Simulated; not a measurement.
## The perfect InSb wire along [110], 8 atoms a period, H-terminated

Aim: is the InSb wire along [110], 8 atoms a period, H-terminated a metal or a semiconductor?

Method: DFT PBE, plane waves, PAW; relaxation of a wire's period; PAW set soft_1, in the first sound run; inputs show where later runs differ.

## 1. Set-up

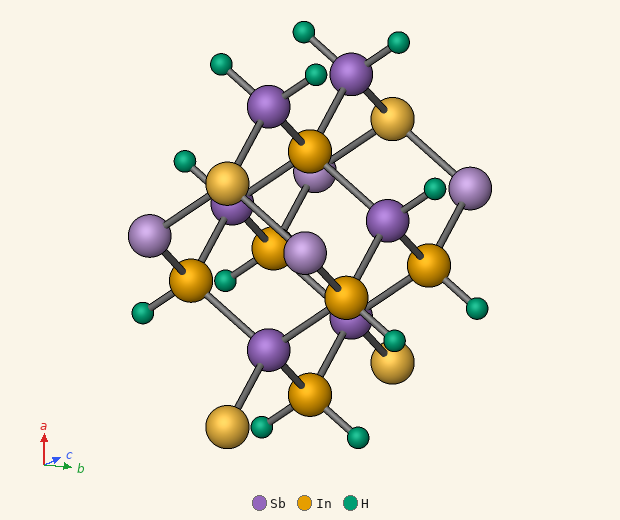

The starting structure, seen at a slant to the c axis (antimony purple, indium orange, hydrogen teal). Some periodic images of atoms are drawn too.

The cell holds 16 atoms: 4 Sb, 4 In and 8 H. Cell: a = 17.126 Å, b = 14.395 Å, c = 4.688 Å, α = 90.0°, β = 90.0°, γ = 90.0°. Vacuum lies along a and b. The structure's axis is c.

Structure file:

```cif
data_structure
_symmetry_space_group_name_H-M 'P 1'
_symmetry_Int_Tables_number 1
_cell_length_a 17.1260
_cell_length_b 14.3950
_cell_length_c 4.6881
_cell_angle_alpha 90.000
_cell_angle_beta 90.000
_cell_angle_gamma 90.000
_cell_volume 1155.76
loop_
_atom_site_label
_atom_site_type_symbol
_atom_site_fract_x
_atom_site_fract_y
_atom_site_fract_z
_atom_site_occupancy
Sb1 Sb 0.35532 0.49999 0.00000 1
In2 In 0.45210 0.66283 0.00000 1
In3 In 0.45210 0.33716 0.00000 1
Sb4 Sb 0.74245 0.49999 0.00000 1
H5 H 0.80144 0.59926 0.00000 1
H6 H 0.80144 0.40073 0.00000 1
H7 H 0.19853 0.60096 0.50000 1
H8 H 0.19853 0.39903 0.50000 1
In9 In 0.25854 0.49999 0.50000 1
Sb10 Sb 0.54888 0.66283 0.50000 1
Sb11 Sb 0.54888 0.33716 0.50000 1
H12 H 0.60788 0.76209 0.50000 1
H13 H 0.60788 0.23789 0.50000 1
In14 In 0.64567 0.49999 0.50000 1
H15 H 0.39209 0.76380 0.00000 1
H16 H 0.39209 0.23619 0.00000 1
```

## 2. The relaxed wire

Band widths follow the bond lengths, so the wire is relaxed first. The atoms and the third cell vector are free; the box across stays fixed as vacuum. A Fermi-Dirac smearing is set since the result may be a metal. The pressure printed is a third of the stress's trace over the whole box, vacuum included; only the stress along the axis is relaxed.

Contents of input.yaml:

```yaml
crystal:
  lattice:
    - [17.126, 0.0, 0.0]
    - [0.0, 14.395, 0.0]
    - [0.0, 0.0, 4.6881179593]
  atoms:
    - { symbol: Sb, position: [0.355318433, 0.499994644, 0.0] }
    - { symbol: In, position: [0.452101102, 0.662833058, 0.0] }
    - { symbol: In, position: [0.452101102, 0.337156229, 0.0] }
    - { symbol: Sb, position: [0.742449111, 0.499994644, 0.0] }
    - { symbol: H, position: [0.801444964, 0.599256124, 0.0] }
    - { symbol: H, position: [0.801444964, 0.400733163, 0.0] }
    - { symbol: H, position: [0.198528553, 0.60095775, 0.5] }
    - { symbol: H, position: [0.198528553, 0.399031537, 0.5] }
    - { symbol: In, position: [0.258535763, 0.499994644, 0.5] }
    - { symbol: Sb, position: [0.548883772, 0.662833058, 0.5] }
    - { symbol: Sb, position: [0.548883772, 0.337156229, 0.5] }
    - { symbol: H, position: [0.607879625, 0.762094539, 0.5] }
    - { symbol: H, position: [0.607879625, 0.237894748, 0.5] }
    - { symbol: In, position: [0.645666442, 0.499994644, 0.5] }
    - { symbol: H, position: [0.392093892, 0.763796164, 0.0] }
    - { symbol: H, position: [0.392093892, 0.236193123, 0.0] }
kpoints:
  mp_grid: { grid: [1, 1, 18] }
scf:
  occupations: { method: fermi_dirac, width: 0.05 }
hamiltonian:
  xc: pbe
  pseudopotentials: { kind: paw, paw: { folder: soft_1 } }
relax:
  cell: { fix: [a, b, alpha, beta, gamma] }
  max_steps: 45
  f_tol: 0.03
```

Run with:

```sh
$ dft run input.yaml --threads 4 --pin off --max-ram 16384MiB --backend cpu --events-out ev --progress --plain --runs-dir out
```

Numbers of over 12 decimals in the logs are rounded to 6 here.

Log:

```text
Engine: dft, aarch64-unknown-linux-gnu
Pseudopotentials: kind: paw
Pseudopotential: Sb, paw, valence charge 15, recommended cutoff 420 eV (normal), soft_1/Sb.paw
Pseudopotential: In, paw, valence charge 13, recommended cutoff 420 eV (normal), soft_1/In.paw
Pseudopotential: H, paw, valence charge 1, recommended cutoff 420 eV (normal), soft_1/H.paw
Functional definition: PBE
  parameter kappa = 0.804
  parameter beta = 0.066725
  exchange = pbe_x(kappa = kappa, mu = beta*pi^2/3)
  correlation = pbe_c(beta = beta)
Crystal: 16 atoms, lattice volume = 1155.756 Å³
Basis set: ecut = 420 eV, 22555 PW (Γ), exchange–correlation on 240×200×64 points (8 copies of the dense FFT grid, shifted against one another)
Bands: 76, of which v1, the nominal top of the filled ones, is band 60 counted from 1 (59 counted from 0)
Symmetry: 4 space group operations
Space group: Pmm2 (ITA 25), of the structure as read, at distance tolerance 1.0e-4 Å
k-points: 10 of 18
Non-local potential: Sb, projectors of the file, l = 0: 2, l = 1: 2, l = 2: 2, l = 3: 1
Non-local potential: In, projectors of the file, l = 0: 2, l = 1: 2, l = 2: 2, l = 3: 1
Non-local potential: H, projectors of the file, l = 0: 2, l = 1: 1
PAW form: soft (Blöchl's): semilocal exchange-correlation on the pseudo side does not see the compensation charge
PAW one-centre angular grid: Sb, 590 points (default); XC on 64 Gauss nodes
PAW one-centre angular grid: In, 590 points (default); XC on 64 Gauss nodes
PAW one-centre angular grid: H, 110 points (default); XC on 64 Gauss nodes
Initial density: superposition of atomic densities (neutral atoms: chi_scale 0, normalization atom)
Initial wavefunctions: pseudopotential atomic-orbital guess
Functional: x = pbe(κ = 0.804, μ = 0.219515), c = pbe(β = 0.066725)
SCF iter   1: F=—  HF=-48456.022104 eV  |F-HF|=—  |Δ(HF+E_count)|=         —  Δρ=2.53e-2  dr2=9.86e0  ethr=3.10e-3  ⟨swp⟩=8.6  Hψ=3642  notcnv=0  defer=7
preconditioner: auto → Resta (q_TF=auto, 1.870 Å⁻¹)  ε∞=1.6  [insulator: Δε(μ)=1.523 eV  Ē_g=12.602 eV  σ=0.050 eV  W_gap=1.00  n_scr=128 (ndim 8)  ℏωp=9.8 eV  f_vac=0.611  D(μ)=0.00/eV (n_scr^D=0)  ε∞_Penn≈1.6  vacuum switching on, ρ_ref=1.2e-2 e/Å³]
SCF iter   2: F=—  HF=-48453.574804 eV  |F-HF|=—  |Δ(HF+E_count)|=    2.45e0  Δρ=9.24e-3  dr2=1.92e0  ethr=3.10e-3  ⟨swp⟩=3.3  Hψ=1388  notcnv=0  defer=100
SCF iter   3: F=—  HF=-48453.284297 eV  |F-HF|=—  |Δ(HF+E_count)|=   2.91e-1  Δρ=4.86e-3  dr2=6.06e-1  ethr=1.60e-3  ⟨swp⟩=3.7  Hψ=1167  notcnv=0  defer=77
SCF iter   4: F=—  HF=-48453.170904 eV  |F-HF|=—  |Δ(HF+E_count)|=   1.13e-1  Δρ=1.27e-3  dr2=2.82e-2  ethr=5.05e-4  ⟨swp⟩=3.6  Hψ=1166  notcnv=0  defer=76
SCF iter   5: F=—  HF=-48453.171713 eV  |F-HF|=—  |Δ(HF+E_count)|=   8.09e-4  Δρ=5.13e-4  dr2=4.58e-3  ethr=2.35e-5  ⟨swp⟩=2.2  Hψ=962  notcnv=0  defer=76
SCF iter   6: F=—  HF=-48453.171706 eV  |F-HF|=—  |Δ(HF+E_count)|=   7.18e-6  Δρ=2.15e-4  dr2=5.03e-4  ethr=3.82e-6  ⟨swp⟩=2.0  Hψ=1083  notcnv=0  defer=76
SCF iter   7: F=—  HF=-48453.171971 eV  |F-HF|=—  |Δ(HF+E_count)|=   2.65e-4  Δρ=6.12e-5  dr2=4.20e-5  ethr=4.19e-7  ⟨swp⟩=2.0  Hψ=877  notcnv=0  defer=76
SCF iter   8: F=—  HF=-48453.171953 eV  |F-HF|=—  |Δ(HF+E_count)|=   1.77e-5  Δρ=1.50e-5  dr2=7.65e-6  ethr=3.50e-8  ⟨swp⟩=2.0  Hψ=961  notcnv=0  defer=76
SCF iter   9: F=—  HF=-48453.171955 eV  |F-HF|=—  |Δ(HF+E_count)|=   2.30e-6  Δρ=6.81e-6  dr2=1.18e-6  ethr=6.38e-9  ⟨swp⟩=2.0  Hψ=833  notcnv=0  defer=76
SCF iter  10: F=-48453.171956 eV  HF=-48453.171956 eV  |F-HF|=1.18e-7  |Δ(HF+E_count)|=   5.26e-7  Δρ=2.63e-6  dr2=9.44e-8  ethr=8.33e-11  ⟨swp⟩=4.0  Hψ=2981  notcnv=0
SCF 1 converged in 10 iterations: F = -48453.171956 eV  dr2 = 9.44e-8
  greatest PAW one-centre occupation: 0.995 electrons in one spin orbital (limit 2), on the Sb atom at site 3 (counted from 0), in its partial waves of l = 2
relax step   1: F+E_penalty+E_count = -48453.17195580 eV  Δ(F+E_penalty+E_count) = +0.000e0 eV  max|allowed force component| = 7.824e-1 eV/Å  Δτ_max = 0.0000 Å  P = -0.267 GPa  Ω = 1155.756 Å³  fix = [a, b, alpha, beta, gamma]  reactions: a -0.353, b -0.797 GPa  (10 SCF iters, dr2 threshold 1.00e-7 eV, accepted)
Crystal: 16 atoms, lattice volume = 1162.584 Å³
Basis set: ecut = 420 eV, 22707 PW (Γ), exchange–correlation on 240×200×64 points (8 copies of the dense FFT grid, shifted against one another)
Initial density: handed on by an earlier stage of this run
Initial wavefunctions: those handed on with the density
iter 1 solved again at ethr=2.85e-4 eV; its pass at ethr=3.10e-3 eV (dr2=3.42e-1 eV) is discarded
SCF iter   1: F=—  HF=-48453.519484 eV  |F-HF|=—  |Δ(HF+E_count)|=         —  Δρ=4.90e-3  dr2=3.52e-1  ethr=2.85e-4  ⟨swp⟩=3.2  Hψ=3519  notcnv=0
preconditioner: auto → Resta (q_TF=auto, 1.869 Å⁻¹)  ε∞=1.6  [insulator: Δε(μ)=0.665 eV  Ē_g=12.607 eV  σ=0.050 eV  W_gap=1.00  n_scr=132 (ndim 8)  ℏωp=9.7 eV  f_vac=0.654  D(μ)=0.01/eV (n_scr^D=0)  ε∞_Penn≈1.6  vacuum switching on, ρ_ref=1.2e-2 e/Å³]
SCF iter   2: F=—  HF=-48453.448429 eV  |F-HF|=—  |Δ(HF+E_count)|=   7.11e-2  Δρ=2.55e-3  dr2=8.03e-2  ethr=2.85e-4  ⟨swp⟩=5.5  Hψ=1548  notcnv=0  defer=8
SCF iter   3: F=—  HF=-48453.439801 eV  |F-HF|=—  |Δ(HF+E_count)|=   8.63e-3  Δρ=1.16e-3  dr2=2.19e-2  ethr=6.69e-5  ⟨swp⟩=3.4  Hψ=1114  notcnv=0  defer=83
SCF iter   4: F=—  HF=-48453.437004 eV  |F-HF|=—  |Δ(HF+E_count)|=   2.80e-3  Δρ=2.74e-4  dr2=8.06e-4  ethr=1.82e-5  ⟨swp⟩=2.3  Hψ=949  notcnv=0  defer=90
SCF iter   5: F=—  HF=-48453.437067 eV  |F-HF|=—  |Δ(HF+E_count)|=   6.26e-5  Δρ=7.41e-5  dr2=7.35e-5  ethr=6.71e-7  ⟨swp⟩=2.0  Hψ=1128  notcnv=0  defer=90
SCF iter   6: F=—  HF=-48453.437095 eV  |F-HF|=—  |Δ(HF+E_count)|=   2.78e-5  Δρ=2.81e-5  dr2=2.64e-5  ethr=6.13e-8  ⟨swp⟩=2.6  Hψ=1145  notcnv=0  defer=90
SCF iter   7: F=—  HF=-48453.437095 eV  |F-HF|=—  |Δ(HF+E_count)|=   1.33e-7  Δρ=9.20e-6  dr2=2.20e-6  ethr=2.20e-8  ⟨swp⟩=2.1  Hψ=820  notcnv=0  defer=90
SCF iter   8: F=-48453.437095 eV  HF=-48453.437095 eV  |F-HF|=8.25e-8  |Δ(HF+E_count)|=   1.93e-7  Δρ=2.98e-6  dr2=1.01e-7  ethr=1.33e-9  ⟨swp⟩=4.1  Hψ=2407  notcnv=0
SCF 2 converged in 8 iterations: F = -48453.437095 eV  dr2 = 1.01e-7
relax step   2: F+E_penalty+E_count = -48453.43709483 eV  Δ(F+E_penalty+E_count) = -2.651e-1 eV  max|allowed force component| = 7.151e-1 eV/Å  Δτ_max = 0.1948 Å  P = +0.014 GPa  Ω = 1162.584 Å³  energy of the carried Pulay correction = -6.029e-4 eV  fix = [a, b, alpha, beta, gamma]  reactions: a -0.149, b +0.224 GPa  (8 SCF iters, dr2 threshold 1.60e-6 eV, accepted)
Crystal: 16 atoms, lattice volume = 1170.297 Å³
[...]
SCF iter   5: F=—  HF=-48453.516405 eV  |F-HF|=—  |Δ(HF+E_count)|=   1.69e-5  Δρ=4.63e-5  dr2=5.04e-5  ethr=2.02e-7  ⟨swp⟩=2.0  Hψ=1158  notcnv=0  defer=69
SCF iter   6: F=—  HF=-48453.516408 eV  |F-HF|=—  |Δ(HF+E_count)|=   2.67e-6  Δρ=2.04e-5  dr2=1.18e-5  ethr=4.20e-8  ⟨swp⟩=2.2  Hψ=924  notcnv=0  defer=69
SCF iter   7: F=-48453.516408 eV  HF=-48453.516408 eV  |F-HF|=4.01e-8  |Δ(HF+E_count)|=   3.20e-7  Δρ=5.86e-6  dr2=6.09e-7  ethr=1.33e-9  ⟨swp⟩=4.0  Hψ=2988  notcnv=0
SCF 3 converged in 7 iterations: F = -48453.516408 eV  dr2 = 6.09e-7
relax step   3: F+E_penalty+E_count = -48453.51640837 eV  Δ(F+E_penalty+E_count) = -7.931e-2 eV  max|allowed force component| = 2.336e-1 eV/Å  Δτ_max = 0.1570 Å  P = +0.142 GPa  Ω = 1170.297 Å³  energy of the carried Pulay correction = -1.280e-3 eV  fix = [a, b, alpha, beta, gamma]  reactions: a +0.111, b +0.078 GPa  (7 SCF iters, dr2 threshold 1.60e-6 eV, accepted)
[...]
relax step   4: F+E_penalty+E_count = -48453.54578596 eV  Δ(F+E_penalty+E_count) = -2.938e-2 eV  max|allowed force component| = 6.709e-2 eV/Å  Δτ_max = 0.1032 Å  P = +0.042 GPa  Ω = 1179.484 Å³  energy of the carried Pulay correction = -2.080e-3 eV  fix = [a, b, alpha, beta, gamma]  reactions: a -0.010, b +0.086 GPa  (7 SCF iters, dr2 threshold 1.60e-6 eV, accepted)
[...]
relax step   5: F+E_penalty+E_count = -48453.54831085 eV  Δ(F+E_penalty+E_count) = -2.525e-3 eV  max|allowed force component| = 1.792e-2 eV/Å  Δτ_max = 0.0489 Å  P = +0.002 GPa  Ω = 1183.620 Å³  energy of the carried Pulay correction = -2.438e-3 eV  fix = [a, b, alpha, beta, gamma]  reactions: a +0.003, b -0.007 GPa  (7 SCF iters, dr2 threshold 2.81e-7 eV, accepted)
Basis set: ecut = 420 eV, 23041 PW (Γ), exchange–correlation on 240×200×72 points (8 copies of the dense FFT grid, shifted against one another)
Initial wavefunctions: pseudopotential atomic-orbital guess (no wavefunctions were taken with the density)
iter 1 solved again at ethr=5.55e-7 eV; its pass at ethr=3.10e-3 eV (dr2=6.66e-4 eV) is discarded
SCF iter   1: F=—  HF=-48453.543897 eV  |F-HF|=—  |Δ(HF+E_count)|=         —  Δρ=8.00e-5  dr2=2.64e-6  ethr=5.55e-7  ⟨swp⟩=3.6  Hψ=5741  notcnv=0
preconditioner: auto → Resta (q_TF=auto, 1.863 Å⁻¹)  ε∞=1.6  [insulator: Δε(μ)=1.005 eV  Ē_g=12.665 eV  σ=0.050 eV  W_gap=1.00  n_scr=132 (ndim 8)  ℏωp=9.7 eV  f_vac=0.659  D(μ)=0.00/eV (n_scr^D=0)  ε∞_Penn≈1.6  vacuum switching on, ρ_ref=1.2e-2 e/Å³]
SCF iter   2: F=—  HF=-48453.548603 eV  |F-HF|=—  |Δ(HF+E_count)|=   4.71e-3  Δρ=4.01e-5  dr2=7.05e-7  ethr=2.20e-9  ⟨swp⟩=3.0  Hψ=1710  notcnv=0
SCF iter   3: F=—  HF=-48453.550918 eV  |F-HF|=—  |Δ(HF+E_count)|=   2.31e-3  Δρ=6.13e-6  dr2=3.98e-7  ethr=5.88e-10  ⟨swp⟩=4.0  Hψ=1618  notcnv=0
SCF iter   4: F=—  HF=-48453.550993 eV  |F-HF|=—  |Δ(HF+E_count)|=   7.55e-5  Δρ=1.86e-6  dr2=1.82e-8  ethr=3.31e-10  ⟨swp⟩=2.1  Hψ=969  notcnv=0
SCF iter   5: F=—  HF=-48453.551002 eV  |F-HF|=—  |Δ(HF+E_count)|=   8.87e-6  Δρ=6.12e-7  dr2=2.73e-9  ethr=1.52e-11  ⟨swp⟩=3.1  Hψ=1565  notcnv=0
SCF iter   6: F=—  HF=-48453.551004 eV  |F-HF|=—  |Δ(HF+E_count)|=   1.71e-6  Δρ=1.66e-7  dr2=1.02e-9  ethr=2.28e-12  ⟨swp⟩=2.6  Hψ=1048  notcnv=0
SCF iter   7: F=-48453.551004 eV  HF=-48453.551004 eV  |F-HF|=8.71e-9  |Δ(HF+E_count)|=   9.04e-8  Δρ=4.44e-8  dr2=6.12e-11  ethr=1.00e-12  ⟨swp⟩=4.0  Hψ=3049  notcnv=0
SCF 6 converged in 7 iterations: F = -48453.551004 eV  dr2 = 6.12e-11
relax step   6: F+E_penalty+E_count = -48453.55100381 eV  Δ(F+E_penalty+E_count) = -2.693e-3 eV  max|allowed force component| = 1.796e-2 eV/Å  Δτ_max = 0.0000 Å  P = +0.003 GPa  Ω = 1183.620 Å³  fix = [a, b, alpha, beta, gamma]  reactions: a +0.003, b -0.006 GPa  stress off target by 1.35e-2 GPa on what of the cell is left free  SCF on the basis re-selected at this cell (its energy is not comparable with the rows above)  (7 SCF iters)
basis re-selected at this cell: Δ(F+E_penalty+E_count) = -2.693e-3 eV, ΔP = +0.001 GPa vs the last step (what re-selecting the basis moved, of the pressure what is left beyond the Pulay correction that the steps carried, after the strain that the cell walked since its last selection, with what the two solves' SCF thresholds leave and, on support functions, any second-order correction that the steps lacked; it is no measure of the basis error at this ecutwfc). The dense FFT grid was sized anew with the basis: this SCF ran on 120×100×36 points, the steps before it on 120×100×32, so part of this shift can come from that change (see relax.cell in the input reference). [rest of the remark cut]
SCF converged after 7 iterations
Free energy (F): -48453.551004 eV
Harris-Foulkes:  -48453.551004 eV  (|F-HF|=8.71e-9)
Internal energy: -48453.550996 eV  (E = F + TS)
E sigma→0 (E₀):  -48453.551000 eV
Entropy (-TS):   -0.000007 eV (-0.000 meV/atom)
Fermi energy:    -1.519317 eV
--- Per-component energies (eV) ---
  E_band       = -2105.579146
  E_kinetic    = 1624.518218
  E_local      = -43214.800096  (includes V_loc(G=0)·N_el)
  E_nonlocal   = 2876.274709
  E_hartree    = 19984.623756
  E_xc         = -1027.740880
  E_vxc        = -798.641167  (∫ρ·V_xc dr)
  E_paw        = -35027.543092  (= ΣΔE_a)
  E_vpaw       = -2562.172584  (= ΣTr[D̂ρ^β])
  E_aug_tail   = -0.005820  (compensation charges beyond the density's cutoff)
  E_ewald      = 6331.122208
  E_smearing   = -0.000007  (= −TS)
  E_closure    = 0.000000  (closes the sum)
  Σ components = -48453.551004   (vs F -48453.551004, Δ=0.00e0)
--- Forces (eV/Å), atoms counted from 1 ---
  atom   1  Sb    -0.01796011     0.00000000     0.00000000
  atom   2  In     0.01271784     0.00649105     0.00000000
  atom   3  In     0.01271784    -0.00649105     0.00000000
  atom   4  Sb    -0.00687258     0.00000000     0.00000000
  atom   5  H      0.00797402     0.00638291     0.00000000
  atom   6  H      0.00797402    -0.00638291     0.00000000
  atom   7  H      0.00259026    -0.00146803     0.00000000
  atom   8  H      0.00259026     0.00146803     0.00000000
  atom   9  In    -0.00898045     0.00000000     0.00000000
  atom  10  Sb    -0.01092918    -0.01716350     0.00000000
  atom  11  Sb    -0.01092918     0.01716350     0.00000000
  atom  12  H      0.00752113    -0.01117504     0.00000000
  atom  13  H      0.00752113     0.01117504     0.00000000
  atom  14  In     0.01047210    -0.00000000     0.00000000
  atom  15  H     -0.00820298     0.00287927     0.00000000
  atom  16  H     -0.00820298    -0.00287927     0.00000000
  max |Σ_I F_I| component: 1.12e-6 eV/Å
--- Stress (GPa, compression-positive) ---
        0.003488       0.000000       0.000000
        0.000000      -0.006475       0.000000
        0.000000       0.000000       0.013477
  P = ⅓ Tr σ = 0.0035 GPa (0.035 kbar)
--- Relaxed structure (5 steps of the walk, 5 accepted, 1 SCFs on fresh bases) ---
  F+E_penalty+E_count = -48453.55100381 eV   max|allowed force component| = 1.796e-2 eV/Å   (the final SCF, on the basis selected at the relaxed cell)
  cell:  # Å, volume = 1183.6201 Å³
    - [17.126, 0.0, 0.0]
    - [0.0, 14.395, 0.0]
    - [0.0, 0.0, 4.801144]
  atoms:
    - { symbol: Sb, position: [0.355230, 0.500000, 0.0] }
    - { symbol: In, position: [0.445511, 0.662762, 0.0] }
    - { symbol: In, position: [0.445511, 0.337238, 0.0] }
    - { symbol: Sb, position: [0.733158, 0.500000, 0.0] }
    - { symbol: H, position: [0.799668, 0.588583, 0.0] }
    - { symbol: H, position: [0.799668, 0.411417, 0.0] }
    - { symbol: H, position: [0.212131, 0.608002, 0.5] }
    - { symbol: H, position: [0.212131, 0.391998, 0.5] }
    - { symbol: In, position: [0.257704, 0.500000, 0.5] }
    - { symbol: Sb, position: [0.542141, 0.658049, 0.5] }
    - { symbol: Sb, position: [0.542141, 0.341951, 0.5] }
    - { symbol: H, position: [0.607895, 0.748257, 0.5] }
    - { symbol: H, position: [0.607895, 0.251743, 0.5] }
    - { symbol: In, position: [0.638317, 0.500000, 0.5] }
    - { symbol: H, position: [0.402365, 0.772290, 0.0] }
    - { symbol: H, position: [0.402365, 0.227710, 0.0] }
```

Wall time 2.1 min (4 threads of Arm Neoverse V1, shared host); peak memory 2.3 GiB.

The steps of the relaxation:

| step | energy less that of the first step (eV) | largest force component (eV/Å) | pressure (GPa) | volume (Å³) |
| --- | --- | --- | --- | --- |
| 1 | 0.0000 | 0.7824 | -0.27 | 1155.76 |
| 2 | -0.2651 | 0.7151 | 0.01 | 1162.58 |
| 3 | -0.3445 | 0.2336 | 0.14 | 1170.30 |
| 4 | -0.3738 | 0.0671 | 0.04 | 1179.48 |
| 5 | -0.3764 | 0.0179 | 0.00 | 1183.62 |
| 6* | -0.3790 | 0.0180 | 0.00 | 1183.62 |

Relaxation steps marked * repeat the geometry before them on a plane-wave basis chosen anew for their cell, so energy and pressure can jump there.

Forces are held to the 4 operations that the run works with; a distortion that breaks them can't arise in this run.

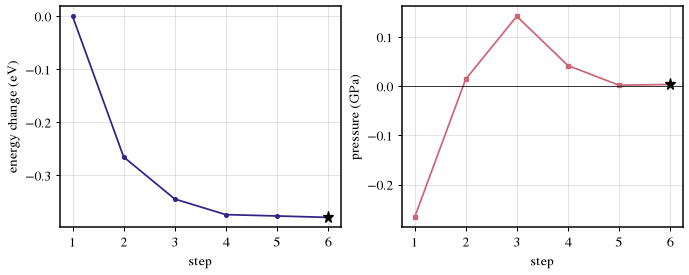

Energy and pressure along the relaxation. Stars mark steps on a basis chosen anew.

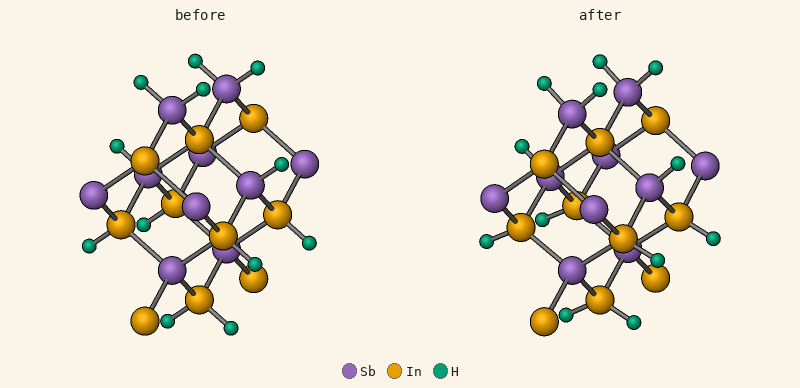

The structure before and after the relaxation, drawn at the same scale.

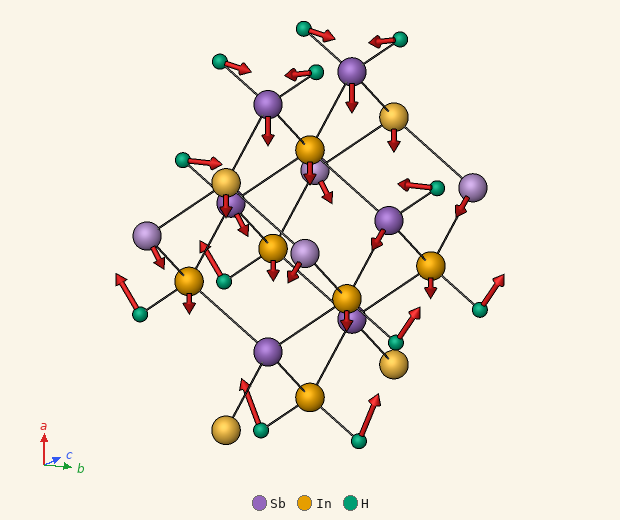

Displacements in the relaxation, exaggerated, measured against the changing cell; the longest in the cell stands for 0.25 Å. Some periodic images of atoms are drawn too.

| cell as run | before | after | change |
| --- | --- | --- | --- |
| c (Å) | 4.688 | 4.801 | +2.4 % |

The atoms that moved most (Å, along periodic axes as changes of fractional coordinates times the final cell, across vacuum about the mean position):

| atom | dx | dy | dz | length |
| --- | --- | --- | --- | --- |
| H7 | 0.233 | 0.101 | 0.000 | 0.254 |
| H8 | 0.233 | -0.101 | 0.000 | 0.254 |
| H15 | 0.176 | 0.122 | 0.000 | 0.214 |
| H16 | 0.176 | -0.122 | 0.000 | 0.214 |
| H13 | 0.000 | 0.199 | 0.000 | 0.199 |
| H12 | 0.000 | -0.199 | 0.000 | 0.199 |
| Sb4 | -0.159 | 0.000 | 0.000 | 0.159 |
| H6 | -0.030 | 0.154 | 0.000 | 0.157 |

This step gave:

- cell length along the wire: 4.801 Å

The cell's length comes to 4.801 Å with spin left out.

[end of part 1 of 3]

[Logs are printed without paths, hosts, clocks, repeated set-up lines and the standing remarks that a program may print on its own settings, such as how far it seeks lower states.]

[Hosts, paths, dates, database ids (printed as entryN), source tags and the programs' standing remarks are cut or masked in the printed files.]
